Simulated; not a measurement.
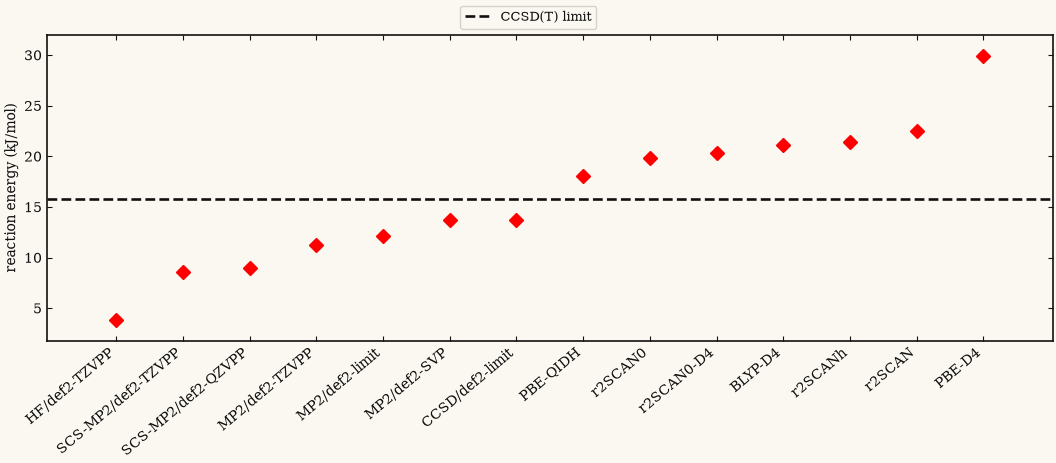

Electronic reaction energy of BSi₂H₆Cl ([SiH3][SiH2]BCl) + CH₄ (C) → CH₆BClSi (C[SiH2]BCl) + SiH₄ ([SiH4]) (SMILES in brackets) at several levels (functionals in def2-TZVPP unless a basis is named), isolated molecules at PBE0-D4 triple-zeta geometries, minima by their frequencies, no zero-point or thermal terms. The line is frozen-core CCSD(T) at the basis limit (MP2 extrapolated from triple and quadruple zeta, plus CCSD(T) less MP2 in a smaller set). PBE-QIDH holds a correlation term that converges slowly with the basis, so part of the distance to the limit is basis error. No dispersion term is added to PBE-QIDH, r2SCAN0, r2SCANh and r2SCAN. The distance of SCS-MP2/def2-TZVPP, SCS-MP2/def2-QZVPP, MP2/def2-TZVPP and MP2/def2-SVP to the limit includes basis error.

Q: What do zero-point energy and temperature add?

A: Zero-point change −5.0 kJ/mol; at 298.15 K and 1 bar the CCSD(T) limit plus thermal terms gives an enthalpy of reaction of 9.1 and a free energy of 10.3 kJ/mol (harmonic PBE0-D4 modes, ideal gas).

Q: Give the values.

A:
```
             level  kJ/mol  less CCSD(T) limit
     HF/def2-TZVPP     3.8               −12.0
SCS-MP2/def2-TZVPP     8.6                −7.2
SCS-MP2/def2-QZVPP     8.9                −6.9
    MP2/def2-TZVPP    11.3                −4.6
    MP2/def2-limit    12.1                −3.7
      MP2/def2-SVP    13.7                −2.1
   CCSD/def2-limit    13.8                −2.1
          PBE-QIDH    18.1                 2.2
           r2SCAN0    19.8                 4.0
        r2SCAN0-D4    20.3                 4.5
           BLYP-D4    21.1                 5.3
           r2SCANh    21.4                 5.6
            r2SCAN    22.5                 6.7
            PBE-D4    29.9                14.1
     CCSD(T) limit    15.8                 0.0
```

Caveats: one conformer of each flexible molecule.
